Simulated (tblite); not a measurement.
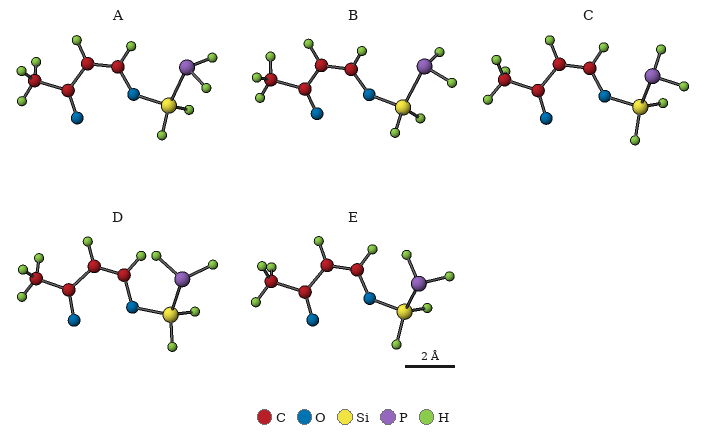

5 geometries from one relaxation of C4H9O2PSi, in shuffled order. A ball-and-stick model, seen at a tilt.

Method: tblite, GFN2-xTB geometry optimisation, gas phase. 

Question: Put them in the order of the run, from the start to the converged end.

Answer: D, E, C, A, B. They are steps 0, 73, 95, 152, 207, at +137.9 kJ/mol, +10.4 kJ/mol, +5.81 kJ/mol, +1.74 kJ/mol relative to the last. An H atom moves most after the best rigid fit: 2.43 Å. By element the largest moves are H 2.43 Å, O 0.85 Å, C 0.62 Å, P 0.61 Å, Si 0.29 Å. Among the contacts that change: O–Si 1.743 → 1.632 Å, C–O 1.288 → 1.210 Å, H–P 1.460 → 1.386 Å, C–O 1.390 → 1.321 Å. Among the angles between lasting bonds that change: H–P–H 112.2° → 92.9°, Si–P–H 112.8° → 95.4°, C–O–Si 115.6° → 132.7°. Groups turn about O–Si by about 55°. The energy falls by 137.9 kJ/mol in 207 geometry steps.

Timing: the GFN2-xTB geometry optimisation behind this (17 atoms in its input) needed 1.7 s on one thread of Arm Neoverse V1, with a peak memory of 0.18 GiB. The host was shared with other jobs.
